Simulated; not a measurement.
# Os (bcc): from the first guess to the electronic structure, part 2 of 2

Task: find the zero-pressure cell of Os (bcc) and describe its electrons. The run doesn't test whether this is the element's stable form.

unnamed code; DFT HSE06, scalar-relativistic, plane waves, PAW (the target; the first runs use scalar-relativistic PBE).

### Step 9. Bands and density of states at the final cell

This is Os in the bcc structure; at room conditions it is hcp.

Input file input.yaml:

```yaml
crystal:
  lattice:
    - [-1.5277759099, 1.5277759099, 1.5277759099]
    - [1.5277759099, -1.5277759099, 1.5277759099]
    - [1.5277759099, 1.5277759099, -1.5277759099]
  atoms:
    - { symbol: Os, position: [0.0, 0.0, 0.0] }
basis:
  ecutwfc: 420
  ecutrho_ratio: 4
kpoints:
  mp_grid: { grid: [10, 10, 10] }
  band_path:
    path:
      - [[0.0, 0.0, 0.0], [0.5, -0.5, 0.5], [0.0, 0.0, 0.5], [0.0, 0.0, 0.0], [0.25, 0.25, 0.25], [0.5, -0.5, 0.5]]
      - [[0.25, 0.25, 0.25], [0.0, 0.0, 0.5]]
    npoints: 4
hamiltonian:
  xc: hse06
scf:
  occupations: { method: gaussian, width: 0.05 }
  n_extra_bands: 7
output:
  forces: true
  stress: true
  eigenvalues: true
  populations: true
  dos: { projected: true, de: 0.02 }
  bader: false
```

Log:

```text
Warning: output.stress: scf.convergence.dr2_threshold = 1e-7 eV (the SCF's general default) is looser than the 1e-10 eV advised for a printed stress (1e-10 eV for each atom of the cell: 1). What an SCF threshold leaves in a stress goes as its square root, and in the free energy as the threshold itself, and one threshold admits the most on a small cell: of the crystals measured, under no hybrid functional and no lock of the moments, on runs that ended without the residual-converged pass, on stresses that held no estimate of that error, the worst erred by over 100 MPa in a component at 1e-7 eV an atom and by under 5 at 1e-10. Set scf.convergence.dr2_threshold to 1e-10 eV or tighter. The threshold is an SCF's pass mark: one that does not reach it within its budget of iterations ends unconverged, or closes short of it on a stop that the run arms, and scf.convergence.dr2_threshold's page says what that costs each kind of run
Warning: output.stress: scf.exx.energy_threshold = 1e-6 eV is looser than the 1e-8 eV advised for a stress under a hybrid functional (1e-8 eV for each atom of the cell: 1). Every SCF of the exchange loop can meet its threshold on dr2 while the loop round them stops early: no threshold on dr2 bounds what that leaves in the stress. Set scf.exx.energy_threshold to 1e-8 eV or tighter. The threshold is the loop's pass mark: a loop that does not reach it within its budget of cycles ends unconverged, and scf.exx.energy_threshold's page has the law
Warning: RAYON_NUM_THREADS=4 ignored (pool sized by the plan → 4); use --threads N
scf.n_extra_bands = 7 over 8 filled bands (N_el = 16.0): the run solves 15 bands
Engine: dft, x86_64-unknown-linux-gnu
Pseudopotentials: kind: paw
Pseudopotential: Os, paw, valence charge 16, recommended cutoff 420 eV (normal), Os.paw
Functional definition: HSE06
  parameter a = 0.25
  parameter omega = 0.11/bohr
  exchange = pbe_x - a*pbe_x_sr(omega) + a*exact_x_sr(omega)
  correlation = pbe_c
Crystal: 1 atoms, lattice volume = 14.264 Å³
Basis set: ecut = 420 eV, 321 PW (Γ), exchange–correlation on 36×36×36 points (8 copies of the dense FFT grid, shifted against one another)
Bands: 15, of which v1, the nominal top of the filled ones, is band 8 counted from 1 (7 counted from 0)
Symmetry: 48 space group operations
Space group: Im-3m (ITA 229), of the structure as read, at distance tolerance 2.4e-5 Å
k-points: 47 of 1000
Non-local potential: Os, projectors of the file, l = 0: 3, l = 1: 2, l = 2: 2, l = 3: 1
PAW form: soft (Blöchl's): semilocal exchange-correlation on the pseudo side does not see the compensation charge
PAW frozen core: Os, regenerated for the run's functional, and the local potential with it (the file was generated under x = pbe(κ = 0.804, μ = 0.2195149727645171), c = pbe(β = 0.06672455060314922))
PAW one-centre angular grid: Os, 590 points (default); XC on 64 Gauss nodes
Initial density: superposition of atomic densities (neutral atoms: chi_scale 0, normalization atom), corrected by the library's trained network
Initial wavefunctions: pseudopotential atomic-orbital guess
Functional: x = pbe(κ = 0.804, μ = 0.2195149727645171), c = pbe(β = 0.06672455060314922), warm-up for x = pbe(κ = 0.804, μ = 0.2195149727645171) + 0.25 (exact − pbe) at short range (hse, ω = 0.20786987370883472 Å⁻¹), c = pbe(β = 0.06672455060314922); HSE06 as pw.x's `hse` composes it (authors' and Libxc's form: `xc: wpbeh`)
SCF iter   1: F=—  HF=-11383.641493 eV  |F-HF|=—  |Δ(HF+E_count)|=         —  Δρ=1.01e-2  dr2=1.19e-2  ethr=1.77e-3  ⟨swp⟩=6.7  Hψ=2996  notcnv=0
preconditioner: auto → none  [metal: Δε(μ)=0.037 eV  Ē_g=17.450 eV  σ=0.050 eV  W_gap=0.40  n_scr=0 (ndim 8)  ℏωp=27.8 eV  f_vac=0.000  D(μ)=1.32/eV (n_scr^D=12)]
iter 2 solved again at ethr=7.05e-7 eV; its pass at ethr=7.46e-5 eV (dr2=1.13e-4 eV) is discarded
SCF iter   2: F=—  HF=-11383.637332 eV  |F-HF|=—  |Δ(HF+E_count)|=   4.16e-3  Δρ=2.24e-3  dr2=1.13e-4  ethr=7.05e-7  ⟨swp⟩=2.9  Hψ=2721  notcnv=0  defer=1
SCF iter   3: F=—  HF=-11383.637544 eV  |F-HF|=—  |Δ(HF+E_count)|=   2.13e-4  Δρ=1.13e-3  dr2=2.89e-5  ethr=7.04e-7  ⟨swp⟩=2.0  Hψ=1089  notcnv=0
SCF iter   4: F=—  HF=-11383.637616 eV  |F-HF|=—  |Δ(HF+E_count)|=   7.21e-5  Δρ=1.64e-5  dr2=6.21e-9  ethr=1.81e-7  ⟨swp⟩=2.0  Hψ=2368  notcnv=0
SCF iter   5: F=-11383.637616 eV  HF=-11383.637616 eV  |F-HF|=1.64e-10  |Δ(HF+E_count)|=   5.68e-9  Δρ=2.49e-6  dr2=1.51e-10  ethr=3.88e-11  ⟨swp⟩=2.0  Hψ=1087  notcnv=0
SCF 1 converged in 5 iterations: F = -11383.637616 eV  dr2 = 1.51e-10
Initial density: handed on by an earlier stage of this run
Initial wavefunctions: those handed on with the density
Functional: x = pbe(κ = 0.804, μ = 0.2195149727645171) + 0.25 (exact − pbe) at short range (hse, ω = 0.20786987370883472 Å⁻¹), c = pbe(β = 0.06672455060314922); HSE06 as pw.x's `hse` composes it (authors' and Libxc's form: `xc: wpbeh`)
Exchange kernel: α = 0.2500, screened, ω = 0.2079 Å⁻¹, Wigner–Seitz truncation, v(0) = 1046.8881 eV·Å³, q-mesh 10×10×10, nearest image of the exchange supercell L = 26.46 Å, pair-density grid 12×12×12, without the augmentation charges, whose exchange is taken in its separable form by FFT convolution over the k-point mesh (sized by the pseudopotential files, 15×15×15 at the most), smooth part of the exact exchange by density-matrix convolution
Frozen-core exchange: fock
iter 1 solved again at ethr=4.21e-5 eV; its pass at ethr=1.00e-1 eV (dr2=6.73e-3 eV) is discarded
SCF iter   1: F=—  HF=-11384.867547 eV  |F-HF|=—  |Δ(HF+E_count)|=         —  Δρ=8.43e-3  dr2=7.40e-3  ethr=4.21e-5  ⟨swp⟩=3.1  Hψ=2861  notcnv=0
preconditioner: auto → none  [metal: Δε(μ)=0.049 eV  Ē_g=19.046 eV  σ=0.050 eV  W_gap=0.46  n_scr=0 (ndim 8)  ℏωp=27.8 eV  f_vac=0.000  D(μ)=1.11/eV (n_scr^D=12)]
SCF iter   2: F=—  HF=-11384.864598 eV  |F-HF|=—  |Δ(HF+E_count)|=   2.95e-3  Δρ=2.52e-3  dr2=8.61e-4  ethr=4.21e-5  ⟨swp⟩=2.9  Hψ=1417  notcnv=0
SCF iter   3: F=—  HF=-11384.864547 eV  |F-HF|=—  |Δ(HF+E_count)|=   5.10e-5  Δρ=9.47e-4  dr2=6.73e-4  ethr=1.10e-6  ⟨swp⟩=2.3  Hψ=1101  notcnv=0
SCF iter   4: F=—  HF=-11384.866655 eV  |F-HF|=—  |Δ(HF+E_count)|=   2.11e-3  Δρ=1.42e-3  dr2=4.42e-4  ethr=1.39e-7  ⟨swp⟩=3.0  Hψ=1416  notcnv=0
SCF iter   5: F=—  HF=-11384.867448 eV  |F-HF|=—  |Δ(HF+E_count)|=   7.93e-4  Δρ=8.15e-4  dr2=1.14e-4  ethr=1.39e-7  ⟨swp⟩=3.0  Hψ=1464  notcnv=0
SCF iter   6: F=—  HF=-11384.867666 eV  |F-HF|=—  |Δ(HF+E_count)|=   2.17e-4  Δρ=2.22e-4  dr2=8.69e-6  ethr=1.39e-7  ⟨swp⟩=3.0  Hψ=1404  notcnv=0
SCF iter   7: F=-11384.867673 eV  HF=-11384.867673 eV  |F-HF|=1.72e-7  |Δ(HF+E_count)|=   7.75e-6  Δρ=6.89e-5  dr2=1.58e-6  ethr=1.89e-8  ⟨swp⟩=3.0  Hψ=1580  notcnv=0
SCF 2 stopped early in 7 iterations: F = -11384.867673 eV  dr2 = 1.58e-6
hybrid outer 1: dexx = +5.430e-3 eV, tail = 1.26e-5 eV
Exchange kernel: α = 0.2500, screened, ω = 0.2079 Å⁻¹, Wigner–Seitz truncation, v(0) = 1046.8881 eV·Å³, q-mesh 10×10×10, nearest image of the exchange supercell L = 26.46 Å, pair-density grid 12×12×12, without the augmentation charges, whose exchange is taken in its separable form by FFT convolution over the k-point mesh (sized by the pseudopotential files, 15×15×15 at the most), smooth part of the exact exchange by density-matrix convolution
Frozen-core exchange: fock
SCF iter   1: F=—  HF=-11384.867698 eV  |F-HF|=—  |Δ(HF+E_count)|=         —  Δρ=6.49e-5  dr2=3.69e-7  ethr=3.93e-7  ⟨swp⟩=3.3  Hψ=1746  notcnv=0
preconditioner: auto → none  [metal: Δε(μ)=0.047 eV  Ē_g=19.069 eV  σ=0.050 eV  W_gap=0.44  n_scr=0 (ndim 8)  ℏωp=27.8 eV  f_vac=0.000  D(μ)=0.66/eV (n_scr^D=0)]
SCF iter   2: F=—  HF=-11384.867698 eV  |F-HF|=—  |Δ(HF+E_count)|=   5.42e-7  Δρ=3.41e-5  dr2=5.81e-8  ethr=1.24e-9  ⟨swp⟩=3.0  Hψ=1275  notcnv=0  defer=1
SCF iter   3: F=-11384.867699 eV  HF=-11384.867699 eV  |F-HF|=2.29e-9  |Δ(HF+E_count)|=   1.29e-7  Δρ=1.27e-5  dr2=5.60e-9  ethr=1.37e-10  ⟨swp⟩=2.9  Hψ=1187  notcnv=0  defer=2
SCF 3 converged in 3 iterations: F = -11384.867699 eV  dr2 = 5.60e-9
  Residual-converged pass: ⟨swp⟩=2.5  Hψ=1093  notcnv=0  max |occ|·‖R‖ = 2.4e-6 eV (tolerance 2.4e-6 eV)  dr2=5.59e-9  dr2_onsite=2.40e-10  max |Δocc| = 3.8e-11
hybrid outer 2: dexx = +1.289e-6 eV, tail = 1.90e-8 eV, Δε = 7.19e-3 eV (about 3.60e-4 eV left of the loop's levels)
NSCF: frozen V_eff on 26 k-points
hybrid SCF converged: 2 outer / 10 inner (+5 warm-up), last move |dexx| = 1.29e-6 eV, tail = 1.90e-8 eV
Stability not checked: this state was not tested for a lower state beside it, because the functional holds exact exchange (a hybrid, or Hartree-Fock), whose exchange loop this test does not read (fock_operator; see scf.lower_state_search)
Free energy (F): -11384.867699 eV
Frozen-core exchange: fock
Harris-Foulkes:  -11384.867699 eV  (|F-HF|=2.28e-9)
Internal energy: -11384.866883 eV  (E = F + TS)
E sigma→0 (E₀):  -11384.867291 eV
Entropy (-TS):   -0.000816 eV (-0.816 meV/atom)
Fermi energy:    25.515308 eV
--- Per-component energies (eV) ---
  E_band       = -106.013722
  E_kinetic    = 562.174042
  E_local      = -799.523348  (includes V_loc(G=0)·N_el)
  E_nonlocal   = -0.606108
  E_hartree    = 329.788309
  E_xc         = -212.253919
  E_vxc        = -224.753573  (∫ρ·V_xc dr)
  E_exx        = -50.880233  (= α·E_x^exact, valence–valence)
  E_paw        = -9015.943459  (= ΣΔE_a)
  E_vpaw       = -201.120275  (= ΣTr[D̂ρ^β])
  E_aug_tail   = -0.000063  (compensation charges beyond the density's cutoff)
  E_ewald      = -2195.240122
  E_core_change = -2.381984  (= ΣΔE_core)
  E_smearing   = -0.000816  (= −TS)
  E_closure    = 0.000000  (closes the sum)
  Σ components = -11384.867699   (vs F -11384.867699, Δ=0.00e0)
--- Forces (eV/Å), atoms counted from 1 ---
  atom   1  Os     0.00000000     0.00000000    -0.00000000
  max |Σ_I F_I| component: 6.25e-31 eV/Å
--- Stress (GPa, compression-positive) ---
       -0.027444       0.000000       0.000000
       -0.000000      -0.027444      -0.000000
        0.000000      -0.000000      -0.027444
  P = ⅓ Tr σ = -0.0274 GPa (-0.274 kbar)
--- Band table (eV; the first three rows and the last of 47) ---
  k-point 0: bands = ["-65.5737", "-23.0020", "-23.0020", "-23.0020", "13.1893", "21.2900", "21.2900", "21.2900", "25.5125", "25.5125", "41.6865", "41.6865", "41.6865", "54.6642", "54.6642"]
  k-point 1: bands = ["-65.5620", "-23.1269", "-23.0416", "-23.0052", "13.7266", "21.0233", "21.2610", "21.8158", "25.1190", "25.5585", "42.0296", "42.5101", "42.6193", "51.3861", "52.7003"]
  k-point 2: bands = ["-65.5312", "-23.4466", "-23.1446", "-23.0133", "15.1033", "20.3823", "21.1229", "23.3357", "24.6660", "25.7219", "42.1742", "43.5649", "44.7938", "49.2053", "50.4037"]
  k-point 46: bands = ["-65.3610", "-23.8735", "-23.8735", "-23.8735", "16.9917", "16.9917", "28.2687", "28.2687", "28.2687", "33.9634", "33.9634", "33.9634", "42.5861", "49.1250", "49.1250"]
--- Löwdin populations: 1 site ---
  site symbol       q [e]
     0     Os     15.8003
  spilling = 0.012482 (of n_electrons = 16.000000)
```

Wall time 1.9 min (4 threads of an x86-64 CPU, shared host); peak memory 1.5 GiB.

This gives: volume 14.264 Å³/atom, pressure -0.03 GPa, metallic.

From the band file, the three levels under and over the Fermi level at the path's corners (eV, zero at the Fermi level):

```csv
point,filled,empty
Γ,-4.22 0.00 0.00,
H,-8.52 -8.52,2.75 2.75 2.75
N,-6.53 -0.50 -0.31,1.02 3.71
P,-5.60 -5.60 -5.60,1.16 1.16 6.66
```

Empty levels over 7.0 eV, where the set of bands solved is no longer complete, are left out.

Where fewer filled levels are listed, no further ones lie within 9 eV under the Fermi level in the band file.

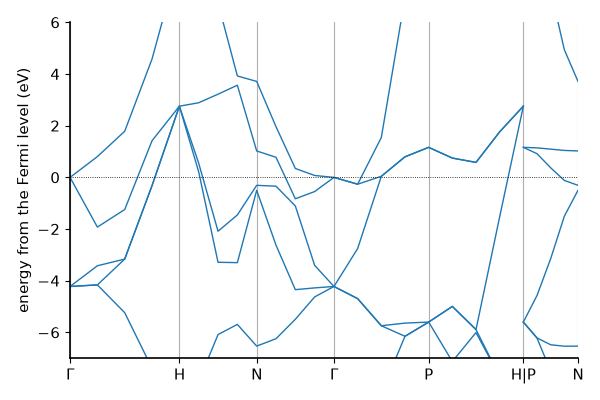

Bands along the path. Levels are joined in order of energy over 4 intervals a leg, so crossings can look like kinks. Deeper bands lie below the window.

Counts of states by energy window, in eV from the Fermi level:

```csv
from,to,total,Os 5d,Os 6s
-7,-6,0.78,0.74,0.03
-6,-5,1.27,1.22,0.02
-5,-4,1.29,1.13,0.10
-4,-3,0.52,0.41,0.06
-3,-2,0.42,0.36,0.03
-2,-1,0.78,0.73,0.02
-1,0,1.08,1.05,0.01
0,1,1.01,0.98,0.01
1,2,1.18,1.08,0.07
2,3,0.53,0.43,0.07
3,4,0.25,0.15,0.06
4,5,0.25,0.12,0.07
5,6,0.24,0.08,0.07
```

Below -7 eV the file holds 1.7 more states, down to its end at -10 eV.

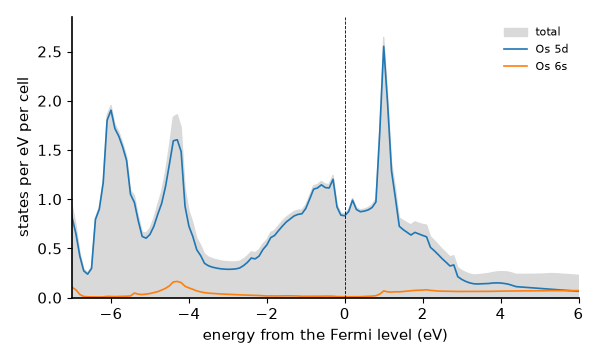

Total and projected density of states, in bins of 0.1 eV; the range shown is -7 to 6 eV.

The projection uses the shells of the potentials' files: it has no valence p orbitals on Os, so such weight is missing from the shares.

### Step 10. Summary of results

The summary covers parts 1 to 2. Changes of volume or cell count from the first structure of part 1.

| quantity | value |
| --- | --- |
| space group | Im-3m (No. 229) |
| conventional cell | a = 3.056 Å, b = 3.056 Å, c = 3.056 Å, α = 90.00°, β = 90.00°, γ = 90.00° |
| volume | 14.264 Å³/atom |
| pressure | -0.03 GPa |
| gap | none (metal) |
| states at the Fermi level | about 0.8 per eV per cell |

**Reading.** From the first run shown, the volume went from 14.06 to 14.26 Å³/atom (+1.4 %) in 6 runs, where the pressure is zero within 0.03 GPa. It comes out metallic. Spin–orbit coupling is left out, though the cell holds Os; in elements this heavy it can shift levels and gaps by tenths of an eV. The program warned that the SCF threshold is loose for the stress of this hybrid run. For a metal under a hybrid functional this mesh is coarse.
